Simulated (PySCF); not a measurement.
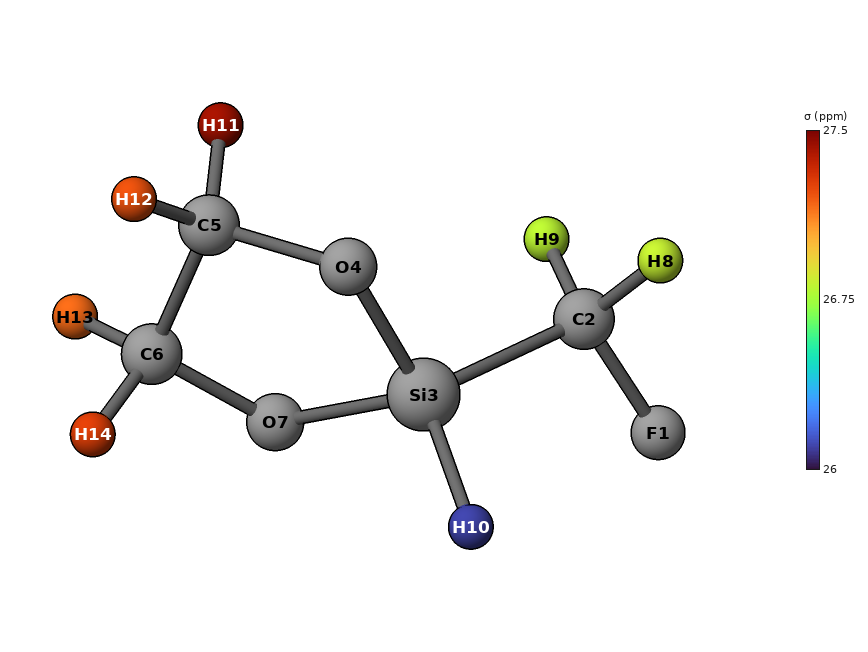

Atoms are coloured by their isotropic NMR shieldings (H only, the others grey). Computed geometry: PBE0-D3(BJ)/def2-SVP optimisation. No frequency run is at hand to confirm it as a minimum. Properties computed with GIAO PBE0/pcSseg-1 NMR shielding, non-relativistic, IEF-PCM benzene (PySCF 2.14.0).

Q: Which H atom is the most shielded (lowest chemical shift)?

A: H11 (27.41 ppm).

Q: Which H atom is the least shielded (highest chemical shift)?

A: H10 (26.11 ppm).

Q: How wide is the range of H shifts?

A: 1.30 ppm.

Give the isotropic NMR shieldings of the H atoms atom by atom.

```tsv
atom	σ (ppm)
H8	26.83
H9	26.80
H10	26.11
H11	27.41
H12	27.22
H13	27.16
H14	27.26
```

Run time: the PBE0/pcSseg-1 NMR shielding run behind this (14 atoms in its input) took 30 s on one thread of Arm Neoverse N1, with a peak memory of 1 GiB. The host was shared with other jobs, which can slow a run.
